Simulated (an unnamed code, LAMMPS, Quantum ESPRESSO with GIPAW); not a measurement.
# A simulated 27Al 3Q-MAS spectrum of Al6Sr5O14

The model is an aluminate glass of 25 atoms, Al6Sr5O14, relaxed by DFT; shifts by GIPAW (PBE, against aqueous Al3+), field gradients by PAW. The triple-quantum MAS spectrum is simulated at 16.4 T (182.1 MHz, spin 5/2), sheared, with both axes in ppm so that δ_F1 = δ_iso − (10/17) δ_QIS and the centre of gravity δ_F2 = δ_iso + δ_QIS.

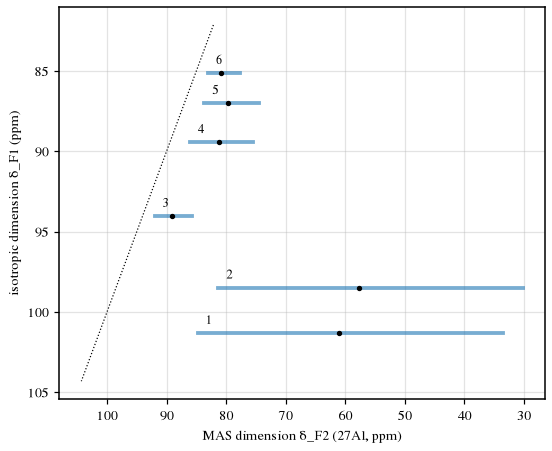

Each bar is the ridge of one atom, or of like atoms, drawn over its width; the dot is its centre of gravity, and the dotted line is δ_F1 = δ_F2.

```tsv
ridge	atoms	δ_F1 (ppm)	δ_F2 (ppm)
1	1	101.32	61.11
2	1	98.50	57.62
3	1	94.04	89.02
4	1	89.44	81.18
5	1	87.02	79.70
6	1	85.14	80.80
```

**Question.** Find δ_iso and P_Q for each ridge.

δ_iso = (17 δ_F1 + 10 δ_F2) / 27 and δ_QIS = (17/27)(δ_F2 − δ_F1) = −6000 (P_Q/ν0)² ppm, with P_Q = |C_Q| (1 + η²/3)^½.

```tsv
ridge	δ_iso (ppm)	P_Q (MHz)	surroundings in the model	mean bond (Å)	bridge angle (°)
1	86.4	11.83	Al[4]	1.816	118
2	83.4	11.93	Al[4]	1.815	123
3	92.2	4.18	Al[4]	1.774	120
4	86.4	5.36	Al[4]	1.770	127
5	84.3	5.05	Al[4]	1.801	120
6	83.5	3.89	Al[4]	1.787	125
```

The last columns come from the model and can't be read from the spectrum alone. Sites with P_Q over about 8 MHz are hard to excite and would be weak in a measured spectrum. The shares of structural units belong to this one small cell, cooled at 50 K/ps, and are not those of a real glass; strain and the lack of motion tend to raise C_Q of tetrahedral and modifier sites. Non-bridging oxygen on aluminium is rare in real glasses unless modifiers are in large excess, and a fast quench makes more of it. In tests on four oxide crystals this set-up gave field gradients 4 to 9 % above those of a second PAW code at oxygen, and 6 % below at Al in corundum. The k mesh (2×2×2, shifted) is coarse and was not converged for this cell. The reference line of 27Al has a scatter of 4.0 ppm.

Wall times in the study that this comes from, which may hold more runs than are used here (PBE, Sr5Al6O14, 25 atoms, k-mesh 2×2×2), on shared hosts:

| program | run | cutoff | hardware | wall time |
| --- | --- | --- | --- | --- |
| unnamed code | SCF and fields at the nuclei | 420 eV | 4 threads of Arm Neoverse V1 | 10 s |

Each time is that of one step. Some steps read the files of earlier runs, which need not all be listed here.

[Logs are printed without paths, hosts, clocks, repeated set-up lines and the standing remarks that a program may print on its own settings, such as how far it seeks lower states.]

[Hosts, paths, dates, database ids (printed as entryN), source tags and the programs' standing remarks are cut or masked in the printed files.]

[Where a shifted k mesh is named, it is that of the shielding runs; field gradients and relaxations by the unnamed code can have run on the unshifted mesh.]

[This study's Quantum ESPRESSO runs used a patched development version (8.0dev).]
